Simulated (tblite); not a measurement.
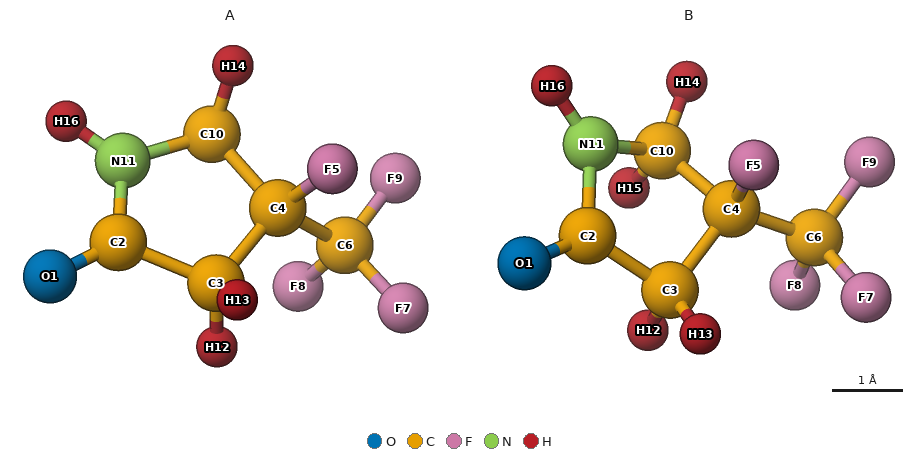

Two geometries of C5H5F4NO, drawn at one scale. One is the start of a relaxation, the other its converged end. The picture is a ball-and-stick view, seen at a tilt.

Level of theory: GFN2-xTB geometry optimisation, gas phase (tblite 0.8.0). 

**Which of the two is the end point?**

Structure A is the relaxed one. After 64 geometry steps the energy has fallen by 1.221 eV. The atom that moves furthest after the best rigid fit is H15 (0.99 Å). Largest moves by element: H 0.99 Å, F 0.56 Å, O 0.55 Å, N 0.38 Å, C 0.37 Å. Some distances before and after: C2–N11 1.430 → 1.352 Å, O1–C2 1.268 → 1.201 Å, C6–F7 1.395 → 1.332 Å, C4–C10 1.482 → 1.542 Å. Bond angles that change, for instance: C2–N11–C10 103.4° → 116.5°, C2–N11–H16 128.7° → 121.7°, C2–C3–C4 98.3° → 105.3°. Groups turn about C4–C10 by about 50°, C3–C4 by about 40°, C10–N11 by about 40°. The run took 1.4 s on 1 thread of Intel(R) Xeon(R) Processor @ 2.50GHz, on a shared host.
